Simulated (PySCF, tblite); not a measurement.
# C₄H₅GeN₃: geometry, infrared bands and NMR shifts

What infrared bands and NMR shifts should C₄H₅GeN₃ (`C#Cc1cn[n]([GeH3])n1`) show?

The runs use tblite 0.8.0 and PySCF 2.14.0, with density-fitted response routines of our own; the level of theory stands in each step. All values are computed, except where a source is named. Atoms count from 0, in the outputs and in this text.

**1. Starting geometry**

13 atoms, charge 0, multiplicity 1; geometry from: force field or distance geometry start.

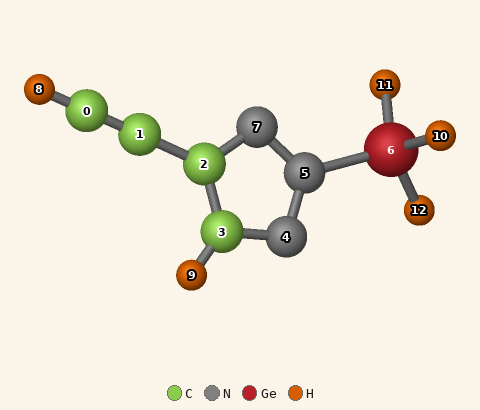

As it starts; carbon green, nitrogen grey, germanium red, hydrogen orange, atoms numbered.

**2. Relaxing the molecule with GFN2-xTB**

What the job is given:

```
{"job": {"kind": "relax", "xc": "GFN2-xTB", "basis": "xTB"}, "charge": 0, "multiplicity": 1}
C     -3.657800     0.495700    -0.400300
C     -2.517500     0.209300    -0.220700
C     -1.128900    -0.148800     0.016900
C     -0.671000    -1.266400     0.638900
N      0.672100    -1.201800     0.658200
N      0.975000    -0.071700     0.027300
Ge     2.725600     0.550500    -0.186000
N     -0.082500     0.608900    -0.358200
H     -4.674400     0.753200    -0.563700
H     -1.255300    -2.080300     1.081800
H      3.116600     1.402700     1.045600
H      2.809700     1.408100    -1.464400
H      3.684000    -0.658800    -0.293200
```

Launch:

```
$ OMP_NUM_THREADS=1 python probes_run.py task.json out
```

The driver reads the jobs from task.json and runs them one after another.

What it wrote:

```text
step      E/eV     max force
  0    -590.81756    3.062
  1    -590.81978    4.955
  2    -590.93433    1.615
  3    -590.97013    0.525
  4    -590.98641    0.371
  5    -591.01325    0.423
  6    -591.02128    0.346
  7    -591.03541    0.265
  8    -591.03973    0.223
  9    -591.04573    0.325
 10    -591.05100    0.315
 11    -591.05579    0.192
 12    -591.05779    0.086
 13    -591.05847    0.066
 14    -591.05876    0.056
 15    -591.05900    0.042
 16    -591.05915    0.029
 17    -591.05926    0.027
 18    -591.05933    0.022
 19    -591.05938    0.016
 20    -591.05941    0.022
 21    -591.05944    0.024
 22    -591.05948    0.020
 23    -591.05951    0.018
 24    -591.05954    0.020
 25    -591.05958    0.028
 26    -591.05965    0.032
 27    -591.05972    0.027
 28    -591.05978    0.016
 29    -591.05981    0.011
 30    -591.05982    0.010
```

The steps of the relaxation:

| step | energy from step 0 (eV) | largest force (eV/Å) |
| --- | --- | --- |
| 0 | 0.0000 | 3.0624 |
| 1 | -0.0022 | 4.9547 |
| 2 | -0.1168 | 1.6152 |
| 3 | -0.1526 | 0.5255 |
| 4 | -0.1689 | 0.3706 |
| 5 | -0.1957 | 0.4233 |
| 6 | -0.2037 | 0.3464 |
| 7 | -0.2178 | 0.2655 |
| 8 | -0.2222 | 0.2229 |
| 9 | -0.2282 | 0.3250 |
| 10 | -0.2334 | 0.3146 |
| 11 | -0.2382 | 0.1919 |
| 12 | -0.2402 | 0.0858 |
| 13 | -0.2409 | 0.0660 |
| 14 | -0.2412 | 0.0560 |
| 15 | -0.2414 | 0.0420 |
| 16 | -0.2416 | 0.0291 |
| 17 | -0.2417 | 0.0268 |
| 18 | -0.2418 | 0.0220 |
| 19 | -0.2418 | 0.0158 |
| 20 | -0.2418 | 0.0220 |
| 21 | -0.2419 | 0.0242 |
| 22 | -0.2419 | 0.0197 |
| 23 | -0.2420 | 0.0177 |
| 24 | -0.2420 | 0.0202 |
| 25 | -0.2420 | 0.0281 |
| 26 | -0.2421 | 0.0318 |
| 27 | -0.2422 | 0.0267 |
| 28 | -0.2422 | 0.0162 |
| 29 | -0.2423 | 0.0110 |
| 30 | -0.2423 | 0.0099 |

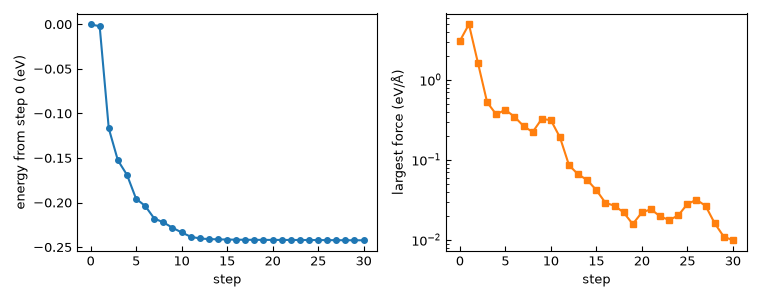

Energy and force, step by step.

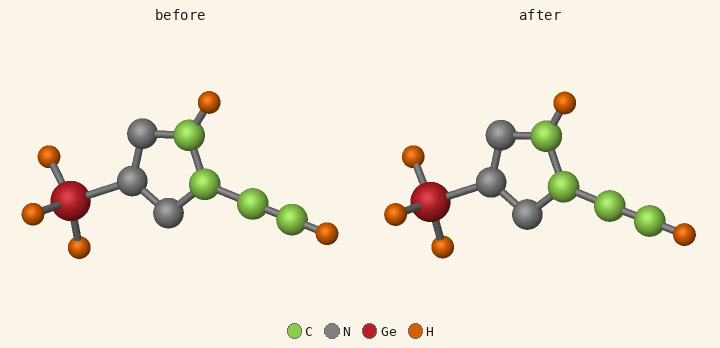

The geometry before (left) and after (right).

Distances of close pairs at the start and the end, largest changes first:

| bond | before (Å) | after (Å) | change (Å) |
| --- | --- | --- | --- |
| Ge6–H12 | 1.547 | 1.487 | -0.060 |
| Ge6–H11 | 1.542 | 1.487 | -0.055 |
| Ge6–H10 | 1.548 | 1.494 | -0.054 |
| C2–C3 | 1.359 | 1.411 | +0.052 |
| C1–C2 | 1.454 | 1.406 | -0.048 |
| N5–Ge6 | 1.870 | 1.836 | -0.034 |
| C3–N4 | 1.345 | 1.318 | -0.026 |
| C3–H9 | 1.095 | 1.070 | -0.025 |

The final coordinates are the input of the step that follows.

**3. Infrared spectrum with GFN2-xTB**

What the job is given:

```
{"job": {"kind": "ir", "xc": "GFN2-xTB", "basis": "xTB"}, "charge": 0, "multiplicity": 1}
C     -3.613154     0.507478    -0.405298
C     -2.456525     0.240389    -0.228683
C     -1.115875    -0.113183     0.002101
C     -0.615961    -1.264388     0.646449
N      0.700468    -1.194024     0.637286
N      0.986818    -0.062870     0.020238
Ge     2.705556     0.550286    -0.180345
N     -0.067096     0.615940    -0.374631
H     -4.619890     0.753205    -0.566234
H     -1.146583    -2.085667     1.081449
H      3.034713     1.369267     1.024724
H      2.676241     1.370540    -1.419854
H      3.526900    -0.686487    -0.254930
```

What it wrote:

```text
mode    cm-1     km/mol
  1       6.4      0.05
  2      79.7      1.52
  3      84.2      2.76
  4     160.9      0.44
  5     167.7      0.92
  6     310.3     33.06
  7     397.7      0.21
  8     443.4      6.23
  9     557.7     93.85
 10     569.2     79.48
 11     618.1     17.72
 12     619.4     31.41
 13     661.4      0.83
 14     665.9     22.82
 15     702.6      7.26
 16     729.0    282.47
 17     791.5    157.56
 18     823.0     17.53
 19     827.9     97.36
 20     982.5     11.55
 21    1036.9     21.34
 22    1098.3      1.43
 23    1187.7    156.23
 24    1257.5     44.69
 25    1344.0      9.74
 26    1418.6     14.83
 27    1498.8     16.29
 28    2026.1    103.34
 29    2102.0    336.03
 30    2140.0    338.08
 31    2264.5      0.66
 32    3189.7     15.12
 33    3399.9      8.27
```

The strongest bands and the atoms that carry them (share of the mass-weighted mode):

| cm⁻¹ | km/mol | atoms |
| --- | --- | --- |
| 558 | 93.8 | H10 53 %, H11 20 %, H12 15 % |
| 729 | 282.5 | H12 40 %, H11 38 %, H10 19 % |
| 792 | 157.6 | H12 40 %, H11 38 %, H10 20 % |
| 828 | 97.4 | H10 47 %, H11 20 %, H12 20 % |
| 1188 | 156.2 | N5 59 %, N4 18 %, N7 17 % |
| 2026 | 103.3 | H10 67 %, H11 16 %, H12 16 % |
| 2102 | 336.0 | H11 35 %, H12 32 %, H10 31 % |
| 2140 | 338.1 | H12 51 %, H11 48 % |

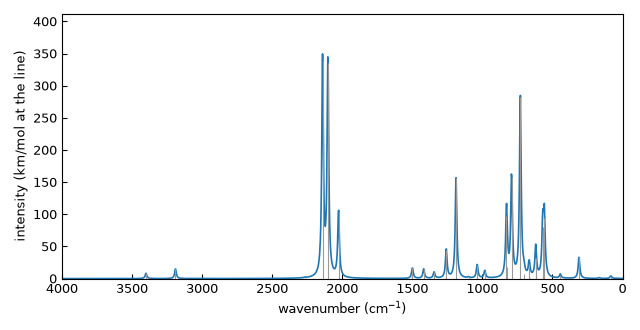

The infrared spectrum from these modes, unscaled. Lines are broadened to a width of 14 cm⁻¹ (Lorentzian).

**4. Shielding tensors: PBE0/pcSseg-1**

The job, as its differences from that of step 3:

```diff
@@ -1,2 +1,2 @@
-{"job": {"kind": "ir", "xc": "GFN2-xTB", "basis": "xTB"}, "charge": 0, "multiplicity": 1}
+{"job": {"kind": "nmr", "xc": "PBE0", "basis": "pcSseg-1"}, "charge": 0, "multiplicity": 1}
 C     -3.613154     0.507478    -0.405298
```

Level: GIAO PBE0/pcSseg-1 NMR shielding, non-relativistic, gas phase.

What it wrote:

```text
coarse grid: 55856 points
cycle   1  E = -2395.6137425970  dE =  9.474e-01  |g| = 9.438e-01  |ddm| = 3.929e+00
cycle   2  E = -2395.5633532457  dE =  5.039e-02  |g| = 1.024e+00  |ddm| = 1.243e+00
cycle   3  E = -2395.6838264009  dE = -1.205e-01  |g| = 2.460e-01  |ddm| = 8.167e-01
cycle   4  E = -2395.6960420748  dE = -1.222e-02  |g| = 9.090e-02  |ddm| = 2.580e-01
cycle   5  E = -2395.6975214940  dE = -1.479e-03  |g| = 1.333e-02  |ddm| = 6.621e-02
cycle   6  E = -2395.6975457434  dE = -2.425e-05  |g| = 8.272e-03  |ddm| = 1.554e-02
cycle   7  E = -2395.6975601148  dE = -1.437e-05  |g| = 2.230e-03  |ddm| = 7.001e-03
cycle   8  E = -2395.6975611469  dE = -1.032e-06  |g| = 9.674e-04  |ddm| = 2.091e-03
final grid: 117712 points
cycle   9  E = -2395.6975821455  dE =  6.703e-07  |g| = 1.939e-03  |ddm| = 2.599e-03
cycle  10  E = -2395.6975787152  dE =  3.430e-06  |g| = 4.224e-03  |ddm| = 4.312e-03
cycle  11  E = -2395.6975830185  dE = -4.303e-06  |g| = 3.660e-04  |ddm| = 3.020e-03
cycle  12  E = -2395.6975830468  dE = -2.832e-08  |g| = 1.997e-05  |ddm| = 2.603e-04
cycle  13  E = -2395.6975830469  dE = -5.093e-11  |g| = 9.977e-06  |ddm| = 2.051e-05
converged SCF energy = -2395.6975830469

GIAO shielding tensors (ppm)
atom      isotropic    diamagn.    paramagn.     s11        s22        s33       span
  0 C       94.814     258.522    -163.708     26.864     47.769    209.809    182.945
  1 C      107.870     245.291    -137.420     12.009     12.227    299.376    287.367
  2 C       49.151     249.853    -200.701    -29.176     51.089    125.541    154.717
  3 C       39.592     252.715    -213.123    -45.392     38.114    126.053    171.445
  4 N     -112.830     325.188    -438.019   -347.462   -158.902    167.873    515.336
  5 N       -5.666     334.885    -340.551   -112.223      2.859     92.365    204.588
  6 Ge    1470.831    2755.402   -1284.572   1378.767   1425.197   1608.527    229.760
  7 N     -123.203     323.160    -446.363   -380.892   -159.231    170.513    551.405
  8 H       28.764      33.417      -4.653     24.477     25.165     36.649     12.173
  9 H       23.738      30.786      -7.049     21.695     23.138     26.380      4.685
 10 H       26.682      28.155      -1.473     20.501     21.804     37.742     17.241
 11 H       26.509      28.190      -1.682     19.165     22.748     37.613     18.448
 12 H       26.498      28.124      -1.626     19.227     22.521     37.747     18.520
```

It took 69 s on 1 thread, shared host.

The references, computed at this level on geometries of the same kind, shield at (ppm): 1H TMS 31.72, 13C TMS 186.9, 15N NH3 267.7, 73Ge GeMe4 1331. Their shielding less the atom's gives the shift. The references are single molecules in the gas phase, so shifts against H2O, NH3, PH3, H3PO4 or CFCl3 are not on the usual liquid scales and can be off by tens of ppm. Atoms listed in one row are averaged.

| atoms | environment | σ (ppm) | δ (ppm) |
| --- | --- | --- | --- |
| C3 | aromatic CH next to a ring nitrogen | 39.6 | 147.3 |
| C2 | substituted aromatic carbon next to a ring nitrogen | 49.2 | 137.8 |
| C0 | terminal alkyne carbon | 94.8 | 92.1 |
| C1 | alkyne carbon | 107.9 | 79.1 |
| H9 | hydrogen on an aromatic CH next to a ring nitrogen | 23.74 | 7.98 |
| H10, H11, H12 | hydrogen on a germanium bonded to N | 26.56 | 5.15 |
| H8 | hydrogen on a terminal alkyne carbon | 28.76 | 2.95 |
| N7 | pyridine-type nitrogen of an azole | -123.2 | 390.9 |
| N4 | pyridine-type nitrogen of an azole | -112.8 | 380.6 |
| N5 | pyrrole-type ring nitrogen | -5.7 | 273.4 |
| Ge6 | germanium bonded to N, 3 H | 1471 | -140 |

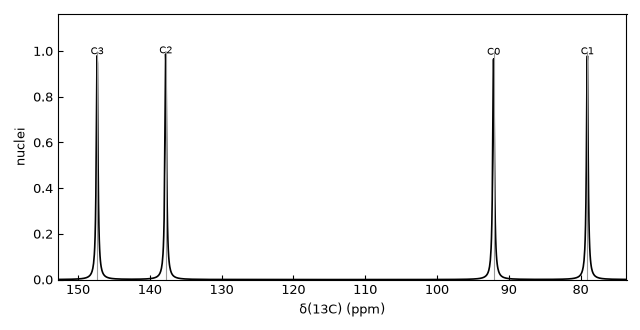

13C lines at the computed shifts, without couplings. Lines are broadened to a width of 0.27 ppm (Lorentzian).

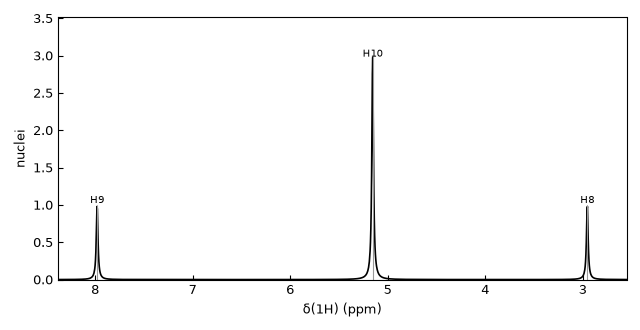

1H lines at the computed shifts, without couplings. Lines are broadened to a width of 0.02 ppm (Lorentzian).

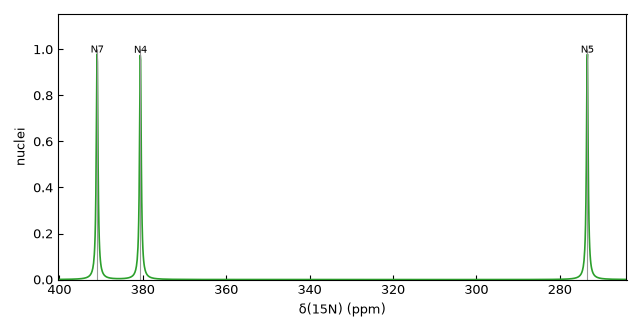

15N lines at the computed shifts, without couplings. Lines are broadened to a width of 0.47 ppm (Lorentzian).

The run also stored atomic charges by several schemes (e):

| atoms | Mulliken | IAO | Hirshfeld | ESP fit |
| --- | --- | --- | --- | --- |
| C0 | -0.35 | -0.22 | -0.10 | -0.24 |
| C1 | 0.45 | -0.03 | -0.05 | -0.30 |
| C2 | -0.01 | 0.03 | 0.02 | 0.59 |
| C3 | 0.04 | -0.09 | -0.02 | -0.13 |
| N4 | -0.19 | -0.23 | -0.14 | -0.43 |
| N5 | -0.46 | -0.09 | 0.00 | 0.34 |
| Ge6 | 0.56 | 0.67 | 0.40 | 0.36 |
| N7 | -0.21 | -0.22 | -0.13 | -0.51 |

Hirshfeld charges:

C0 -0.10; C1 -0.05; C2 0.02; C3 -0.02; N4 -0.14; N5 0.00; Ge6 0.40; N7 -0.13; H8 0.10; H9 0.07; H10 -0.05; H11 -0.05; H12 -0.05

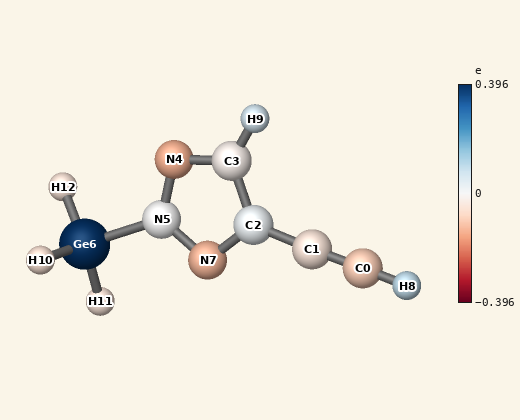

Hirshfeld charges, as colours on the atoms.

Mayer bond orders: C0–C1 2.33, C1–C2 0.90, C2–C3 1.29, C3–N4 1.56, N4–N5 1.19, N5–Ge6 0.60, N5–N7 1.21, N7–C2 1.44.

Ring of atoms C2, C3, N4, N5, N7: NICS(0) -13.5, NICS(1) -13.4, NICS(1)zz -33.3 ppm (means of both faces).

**5. Results**

| quantity | value |
| --- | --- |
| strongest single infrared mode (GFN2-xTB) | 2140 cm⁻¹, 338 km/mol |
| zero-point energy (GFN2-xTB) | 48.8 kcal/mol |
| 13C shifts against TMS (PBE0/pcSseg-1) | 147.3, 137.8, 92.1, 79.1 ppm |
| 1H shifts against TMS (PBE0/pcSseg-1, means over atoms taken as alike) | 7.98, 5.15, 2.95 ppm |
| 15N shifts against NH3 (PBE0/pcSseg-1) | 390.9, 380.6, 273.4 ppm |
| 73Ge shifts against GeMe4 (PBE0/pcSseg-1) | -140 ppm |

In words: The optimisation took 30 steps and gained 0.242 eV; among the close pairs (by a distance rule), Ge6–H12 changed most, from 1.547 to 1.487 Å. All 33 modes are real, so the xTB geometry is a minimum. The strongest single mode, at 2140 cm⁻¹, moves mainly H12 and H11. Unscaled tight-binding wavenumbers are off by several per cent, some by more. Its intensities can rank the bands wrongly. H9 (hydrogen on an aromatic CH next to a ring nitrogen) lies farthest downfield among hydrogen, at 7.98 ppm; aromatic region. At PBE0/pcSseg-1: The widest tensor belongs to N7: span 551 ppm, with a paramagnetic part of -446 ppm. NICS(1)zz of -33 ppm above the planar ring from C2 marks a diatropic (aromatic) ring current. Spin-orbit coupling is left out, which matters for shieldings and couplings at and beside the heavy atoms.
